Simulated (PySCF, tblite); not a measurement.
**C₄H₁₀AlNSi: geometry, infrared bands and NMR shifts**

Aim: predict the infrared bands and NMR shifts of C₄H₁₀AlNSi (`C#[C][AlH][N]([SiH3])CC`).

Computed with tblite 0.8.0 and PySCF 2.14.0, with density-fitted response routines of our own, on a single molecule in the gas phase. Atoms are numbered from 0 throughout.

**1. Starting geometry**

17 atoms, charge 0, multiplicity 1; geometry from: force field or distance geometry start.

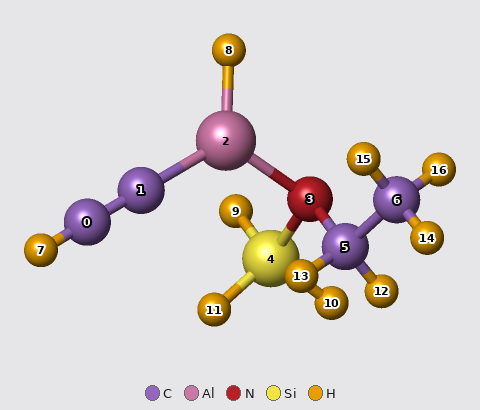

As it starts; carbon purple, aluminium pink, nitrogen red, silicon yellow, hydrogen amber, atoms numbered.

**2. Optimising the geometry with GFN2-xTB**

What the job is given:

```
{"job": {"kind": "relax", "xc": "GFN2-xTB", "basis": "xTB"}, "charge": 0, "multiplicity": 1}
C      3.209000    -1.542900     0.662500
C      2.249500    -1.301100    -0.054900
Al     0.738300    -0.925600    -1.178300
N     -0.506700     0.490600    -0.705900
Si     0.459700     2.000300    -0.671700
C     -1.119700     0.265700     0.622400
C     -2.227500    -0.773800     0.543100
H      4.037400    -1.740900     1.290100
H      0.473800    -1.798200    -2.491100
H      1.066000     2.222400    -1.995300
H     -0.421000     3.137900    -0.371300
H      1.510400     1.911100     0.346400
H     -1.591900     1.207700     1.001200
H     -0.350700    -0.046400     1.374800
H     -2.741900    -0.842300     1.532200
H     -1.818800    -1.774200     0.304100
H     -2.972800    -0.478300    -0.218300
```

Launch:

```console
$ OMP_NUM_THREADS=1 python probes_run.py task.json out
```

The driver reads the jobs from task.json and runs them one after another.

Output:

```text
step      E/eV     max force
  0    -525.94774    1.705
  1    -526.02904    2.973
  2    -526.10305    1.478
  3    -526.14085    0.444
  4    -526.16071    0.289
  5    -526.17969    0.432
  6    -526.20280    0.427
  7    -526.22544    0.403
  8    -526.24029    0.360
  9    -526.25213    0.396
 10    -526.26904    0.521
 11    -526.28923    0.430
 12    -526.30855    0.432
 13    -526.32676    0.375
 14    -526.34441    0.347
 15    -526.36054    0.381
 16    -526.37452    0.320
 17    -526.38402    0.205
 18    -526.39213    0.224
 19    -526.40246    0.261
 20    -526.41218    0.246
 21    -526.41911    0.209
 22    -526.42439    0.210
 23    -526.42882    0.183
 24    -526.43243    0.158
 25    -526.43521    0.102
 26    -526.43704    0.094
 27    -526.43868    0.099
 28    -526.44075    0.137
 29    -526.44304    0.136
 30    -526.44524    0.096
 31    -526.44728    0.118
 32    -526.44936    0.108
 33    -526.45183    0.139
 34    -526.45444    0.126
 35    -526.45651    0.116
 36    -526.45825    0.102
 37    -526.46040    0.128
 38    -526.46361    0.175
 39    -526.46717    0.151
 40    -526.47048    0.130
 41    -526.47336    0.116
 42    -526.47616    0.164
 43    -526.47940    0.186
 44    -526.48247    0.126
 45    -526.48476    0.128
 46    -526.48664    0.124
 47    -526.48877    0.181
 48    -526.49164    0.205
 49    -526.49597    0.143
 50    -526.49988    0.108
 51    -526.50172    0.116
 52    -526.50411    0.129
 53    -526.50773    0.126
 54    -526.51171    0.150
 55    -526.51483    0.173
 56    -526.51792    0.137
 57    -526.52159    0.151
 58    -526.52575    0.166
 59    -526.52884    0.164
 60    -526.53147    0.165
 61    -526.53387    0.124
 62    -526.53607    0.170
 63    -526.53930    0.137
 64    -526.54226    0.112
 65    -526.54404    0.167
 66    -526.54509    0.096
 67    -526.54642    0.078
 68    -526.54760    0.080
 69    -526.54821    0.058
 70    -526.54893    0.074
 71    -526.54968    0.065
 72    -526.55043    0.061
 73    -526.55092    0.058
 74    -526.55127    0.053
 75    -526.55164    0.048
 76    -526.55208    0.066
 77    -526.55264    0.085
 78    -526.55329    0.089
 79    -526.55395    0.063
 80    -526.55460    0.059
 81    -526.55534    0.079
 82    -526.55641    0.084
 83    -526.55790    0.102
 84    -526.55947    0.083
 85    -526.56066    0.076
 86    -526.56158    0.081
 87    -526.56266    0.088
 88    -526.56423    0.111
 89    -526.56578    0.144
 90    -526.56731    0.084
 91    -526.56822    0.078
 92    -526.56890    0.067
 93    -526.56948    0.063
 94    -526.57046    0.077
 95    -526.57108    0.054
 96    -526.57142    0.054
 97    -526.57166    0.054
 98    -526.57198    0.051
 99    -526.57242    0.043
100    -526.57276    0.042
101    -526.57301    0.044
102    -526.57324    0.043
103    -526.57351    0.047
104    -526.57387    0.050
105    -526.57435    0.052
106    -526.57476    0.045
107    -526.57506    0.043
108    -526.57523    0.029
109    -526.57534    0.022
110    -526.57543    0.021
111    -526.57560    0.034
112    -526.57579    0.039
113    -526.57600    0.042
114    -526.57625    0.037
115    -526.57647    0.036
116    -526.57667    0.033
117    -526.57684    0.029
118    -526.57702    0.031
119    -526.57728    0.027
120    -526.57756    0.026
121    -526.57775    0.026
122    -526.57789    0.030
123    -526.57799    0.024
124    -526.57809    0.024
125    -526.57823    0.030
126    -526.57843    0.041
127    -526.57863    0.048
128    -526.57880    0.037
129    -526.57891    0.021
130    -526.57899    0.015
131    -526.57905    0.012
132    -526.57910    0.017
133    -526.57914    0.016
134    -526.57917    0.014
135    -526.57921    0.013
136    -526.57924    0.011
137    -526.57926    0.009
```

Hardware: 1 thread of Arm Neoverse V2, shared host.

Relaxation path: (not every step is listed)

```tsv
step	energy from step 0 (eV)	largest force (eV/Å)
0	0.0000	1.7051
1	-0.0813	2.9727
2	-0.1553	1.4782
3	-0.1931	0.4439
4	-0.2130	0.2889
5	-0.2320	0.4319
6	-0.2551	0.4270
7	-0.2777	0.4025
8	-0.2926	0.3598
20	-0.4644	0.2463
32	-0.5016	0.1081
44	-0.5347	0.1256
56	-0.5702	0.1373
68	-0.5999	0.0798
80	-0.6069	0.0591
92	-0.6212	0.0667
104	-0.6261	0.0496
116	-0.6289	0.0333
128	-0.6311	0.0375
132	-0.6314	0.0168
133	-0.6314	0.0162
134	-0.6314	0.0140
135	-0.6315	0.0127
136	-0.6315	0.0112
137	-0.6315	0.0087
```

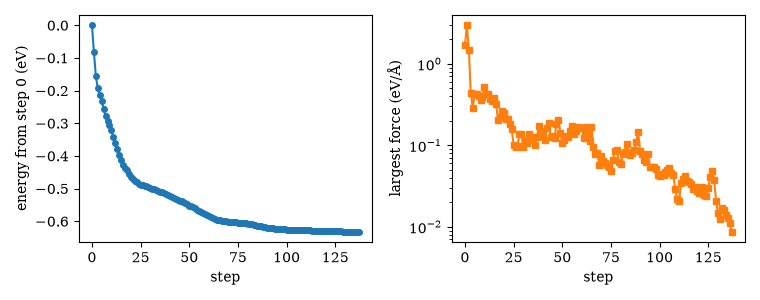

Energy and largest force along the relaxation.

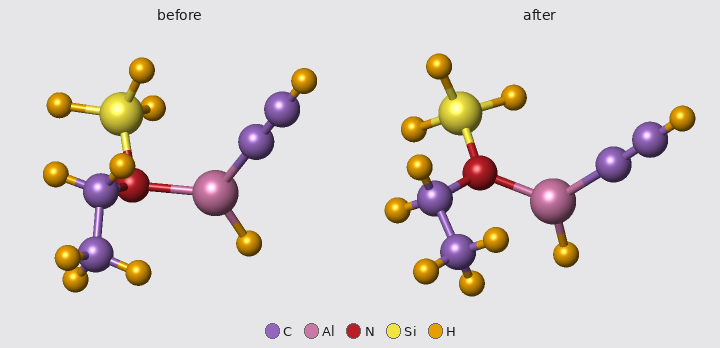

Before and after, at one scale.

Close pairs (by a distance rule), those that changed most:

```tsv
bond	before (Å)	after (Å)	change (Å)
Al2–N3	1.944	1.816	-0.128
Al2–H8	1.598	1.539	-0.059
N3–Si4	1.793	1.736	-0.057
C6–H14	1.117	1.088	-0.029
C1–Al2	1.920	1.948	+0.028
C5–H12	1.120	1.097	-0.023
C5–H13	1.120	1.097	-0.023
N3–C5	1.480	1.459	-0.021
```

The next job starts from the end point, and lists it.

**3. Harmonic vibrations with GFN2-xTB**

What the job is given:

```
{"job": {"kind": "ir", "xc": "GFN2-xTB", "basis": "xTB"}, "charge": 0, "multiplicity": 1}
C      3.185856    -2.127405     0.256107
C      2.175667    -1.666951    -0.229626
Al     0.571958    -0.857871    -0.983625
N     -0.176072     0.635648    -0.270618
Si     0.457855     2.233329    -0.516231
C     -1.333637     0.525948     0.610693
C     -1.809776    -0.915576     0.650746
H      4.065231    -2.538152     0.671468
H     -0.079069    -1.423163    -2.258466
H      1.593605     2.019277    -1.421529
H     -0.572994     3.093911    -1.112653
H      0.872707     2.831618     0.759447
H     -2.144563     1.172839     0.254091
H     -1.074018     0.858754     1.623691
H     -2.654057    -1.043271     1.324953
H     -0.986509    -1.555430     0.985485
H     -2.099181    -1.231477    -0.353841
```

Output:

```text
mode    cm-1     km/mol
  1      16.0      0.26
  2      62.5      0.01
  3      66.8      0.21
  4      98.6      1.23
  5     138.0      1.90
  6     158.2      1.52
  7     171.8      2.98
  8     200.5      3.04
  9     238.2     10.26
 10     289.8     14.17
 11     370.3     30.08
 12     460.0    131.84
 13     477.7     20.07
 14     563.6     43.95
 15     571.1     61.79
 16     582.5     41.52
 17     664.6    180.20
 18     685.3     34.78
 19     695.0    213.28
 20     741.0    220.41
 21     789.1    310.29
 22     820.5    340.26
 23     832.8      5.27
 24     913.4    212.83
 25     988.0    121.42
 26    1099.3     31.58
 27    1120.7      3.08
 28    1141.2    120.52
 29    1249.2      0.01
 30    1331.9     14.55
 31    1382.0      5.60
 32    1460.3      2.84
 33    1465.3      4.33
 34    1503.9      1.43
 35    1802.6    278.63
 36    2125.9     40.98
 37    2185.6    432.72
 38    2193.6    255.71
 39    2208.8    307.63
 40    2874.8     52.84
 41    2908.5     57.08
 42    2930.3     92.92
 43    2968.6     43.92
 44    3019.9     34.09
 45    3313.2      8.09
```

The strongest bands and the atoms that carry them (share of the mass-weighted mode):

```tsv
cm⁻¹	km/mol	atoms
695	213.3	H7 52 %, H8 21 %, C0 11 %, Al2 11 %
741	220.4	H9 62 %, H10 18 %, H11 15 %
789	310.3	H11 31 %, H10 29 %, H9 29 %
820	340.3	H10 45 %, H11 44 %
1803	278.6	H8 96 %
2186	432.7	H10 58 %, H11 38 %
2194	255.7	H9 92 %
2209	307.6	H11 55 %, H10 38 %
```

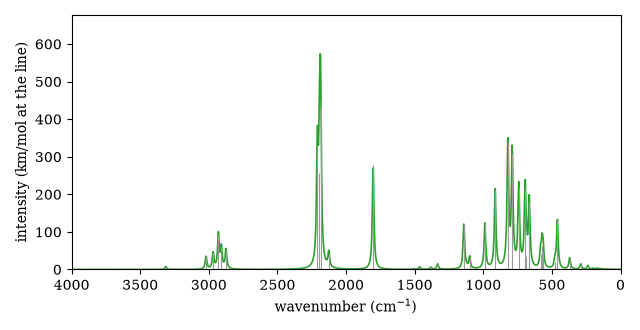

The infrared spectrum from these modes, unscaled. Lines are broadened to a width of 14 cm⁻¹ (Lorentzian).

**4. NMR shieldings: PBE0/pcSseg-1**

The job, as its differences from that of step 3:

```diff
@@ -1,2 +1,2 @@
-{"job": {"kind": "ir", "xc": "GFN2-xTB", "basis": "xTB"}, "charge": 0, "multiplicity": 1}
+{"job": {"kind": "nmr", "xc": "PBE0", "basis": "pcSseg-1"}, "charge": 0, "multiplicity": 1}
 C      3.185856    -2.127405     0.256107
```

Level: GIAO PBE0/pcSseg-1 NMR shielding, non-relativistic, gas phase.

Output:

```text
coarse grid: 14856 points
cycle   1  E = -744.4147213644  dE =  4.617e-01  |g| = 5.918e-01  |ddm| = 3.768e+00
cycle   2  E = -744.3372123814  dE =  7.751e-02  |g| = 8.249e-01  |ddm| = 1.411e+00
cycle   3  E = -744.4947427046  dE = -1.575e-01  |g| = 1.493e-01  |ddm| = 8.878e-01
cycle   4  E = -744.4996190318  dE = -4.876e-03  |g| = 5.005e-02  |ddm| = 1.494e-01
cycle   5  E = -744.5000393063  dE = -4.203e-04  |g| = 3.170e-02  |ddm| = 5.399e-02
cycle   6  E = -744.5002871866  dE = -2.479e-04  |g| = 3.855e-03  |ddm| = 2.375e-02
cycle   7  E = -744.5002908190  dE = -3.632e-06  |g| = 7.433e-04  |ddm| = 3.874e-03
final grid: 133360 points
cycle   8  E = -744.5395168927  dE = -2.758e-05  |g| = 7.414e-03  |ddm| = 3.117e-02
cycle   9  E = -744.5395080522  dE =  8.841e-06  |g| = 9.622e-03  |ddm| = 1.528e-02
cycle  10  E = -744.5395305704  dE = -2.252e-05  |g| = 1.259e-03  |ddm| = 8.999e-03
cycle  11  E = -744.5395309087  dE = -3.382e-07  |g| = 2.455e-04  |ddm| = 1.170e-03
cycle  12  E = -744.5395309211  dE = -1.244e-08  |g| = 5.329e-05  |ddm| = 2.371e-04
cycle  13  E = -744.5395309217  dE = -6.123e-10  |g| = 2.052e-05  |ddm| = 7.288e-05
converged SCF energy = -744.5395309217

GIAO shielding tensors (ppm)
atom      isotropic    diamagn.    paramagn.     s11        s22        s33       span
  0 C       82.573     260.681    -178.107     -8.035      0.804    254.951    262.986
  1 C       87.056     255.502    -168.446    -12.504    -10.361    284.035    296.539
  2 Al     386.750     798.191    -411.441    348.003    397.227    415.020     67.017
  3 N      227.343     329.564    -102.221    196.506    240.235    245.287     48.782
  4 Si     410.737     880.445    -469.708    346.818    408.238    477.155    130.337
  5 C      138.047     242.498    -104.450    120.514    122.692    170.936     50.422
  6 C      163.455     252.860     -89.405    141.111    160.593    188.660     47.549
  7 H       29.821      32.813      -2.992     24.656     24.728     40.078     15.422
  8 H       26.993      29.756      -2.763     23.332     25.136     32.512      9.180
  9 H       27.163      30.101      -2.938     23.464     26.090     31.936      8.472
 10 H       27.077      29.180      -2.103     23.247     25.214     32.770      9.523
 11 H       27.043      29.589      -2.546     23.271     25.274     32.582      9.311
 12 H       28.530      29.647      -1.117     24.086     27.594     33.910      9.824
 13 H       28.474      30.494      -2.021     23.929     27.347     34.146     10.218
 14 H       29.915      28.407       1.508     25.496     26.796     37.452     11.957
 15 H       30.539      32.316      -1.777     26.821     30.245     34.550      7.729
 16 H       29.690      31.052      -1.363     26.481     28.390     34.198      7.717
```

It took 25 s on 1 thread of Arm Neoverse V2, shared host; peak memory 0.83 GiB.

The references, computed at this level on geometries of the same kind, shield at (ppm): 1H TMS 31.72, 13C TMS 186.9, 29Si TMS 349.2, 15N NH3 267.7, 27Al AlH4- 490.0. Their shielding less the atom's gives the shift. The references are single molecules in the gas phase, so shifts against H2O, NH3, PH3, H3PO4 or CFCl3 are not on the usual liquid scales and can be off by tens of ppm. Shifts against hydride references such as AlH4− lie on their own scale. Atoms listed in one row are averaged.

```tsv
atoms	environment	σ (ppm)	δ (ppm)
C0	terminal alkyne carbon	82.6	104.4
C1	alkyne carbon	87.1	99.9
C5	sp3 CH2 bonded to N	138.0	48.9
C6	methyl carbon	163.5	23.5
H8	hydrogen on an aluminium bonded to C, N	26.99	4.72
H9, H10, H11	hydrogen on a silicon bonded to N	27.09	4.62
H12, H13	hydrogen on an sp3 CH2 bonded to N	28.50	3.22
H7	hydrogen on a terminal alkyne carbon	29.82	1.90
H14, H15, H16	hydrogen on a methyl carbon	30.05	1.67
Al2	aluminium bonded to C, N, H	386.8	103.2
N3	nitrogen bonded to C, Al, Si	227.3	40.4
Si4	silicon bonded to N, 3 H	410.7	-61.6
```

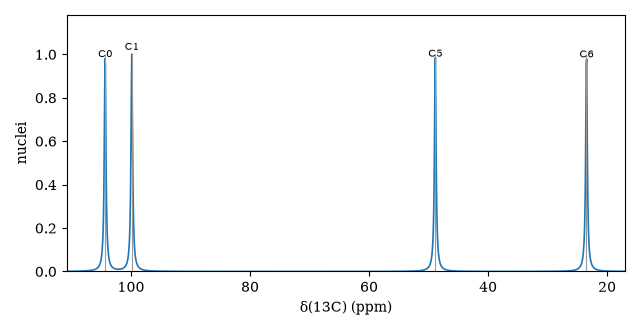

13C lines at the computed shifts, without couplings. Lines are broadened to a width of 0.32 ppm (Lorentzian).

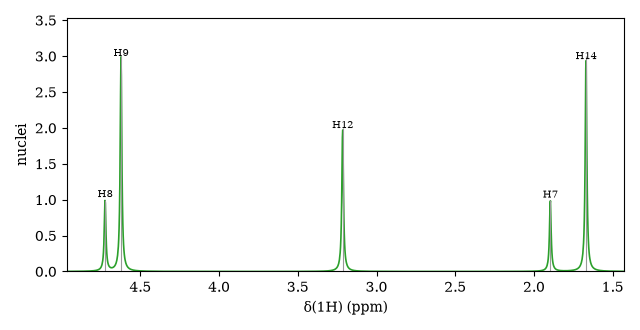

1H lines at the computed shifts, without couplings. Lines are broadened to a width of 0.01 ppm (Lorentzian).

The run also stored atomic charges by several schemes (e):

```tsv
atoms	Mulliken	IAO	Hirshfeld	ESP fit
C0	-0.14	-0.19	-0.09	-0.21
C1	-0.23	-0.38	-0.23	-0.47
Al2	0.93	0.94	0.55	1.06
N3	-1.01	-0.82	-0.33	-0.67
Si4	0.64	0.74	0.33	0.33
C5	0.01	-0.13	-0.02	0.23
C6	-0.36	-0.42	-0.11	-0.46
```

Hirshfeld charges:

C0 -0.09; C1 -0.23; Al2 0.55; N3 -0.33; Si4 0.33; C5 -0.02; C6 -0.11; H7 0.09; H8 -0.17; H9 -0.08; H10 -0.08; H11 -0.09; H12 0.04; H13 0.04; H14 0.06; H15 0.04; H16 0.05

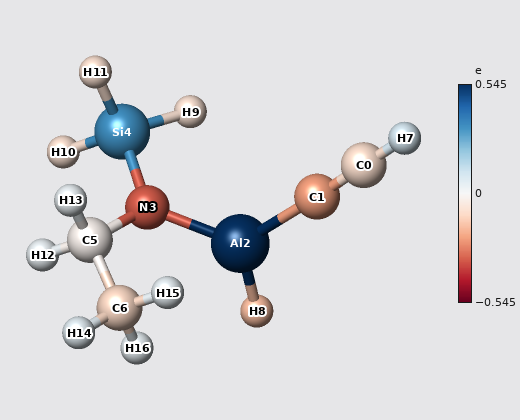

Hirshfeld charges, as colours on the atoms.

Mayer bond orders: C0–C1 2.46, C1–Al2 0.90, Al2–N3 0.84, N3–Si4 0.96, N3–C5 0.94, C5–C6 1.06.

**5. Outcome**

| quantity | value |
| --- | --- |
| strongest single infrared mode (GFN2-xTB) | 2186 cm⁻¹, 433 km/mol |
| zero-point energy (GFN2-xTB) | 74.2 kcal/mol |
| 13C shifts against TMS (PBE0/pcSseg-1) | 104.4, 99.9, 48.9, 23.5 ppm |
| 1H shifts against TMS (PBE0/pcSseg-1, means over atoms taken as alike) | 4.72, 4.62, 3.22, 1.90, 1.67 ppm |
| 27Al shifts against AlH4- (PBE0/pcSseg-1) | 103.2 ppm |
| 15N shifts against NH3 (PBE0/pcSseg-1) | 40.4 ppm |
| 29Si shifts against TMS (PBE0/pcSseg-1) | -61.6 ppm |

The optimisation took 137 steps and gained 0.632 eV; among the close pairs (by a distance rule), Al2–N3 changed most, from 1.944 to 1.816 Å. No mode is imaginary among the 45: a minimum at this level. The strongest single mode, at 2186 cm⁻¹, moves mainly H10 and H11. Unscaled tight-binding wavenumbers are off by several per cent, some by more. Its intensities can rank the bands wrongly. At PBE0/pcSseg-1: Shielding is most anisotropic at C1 (span 297 ppm, paramagnetic term -168 ppm).
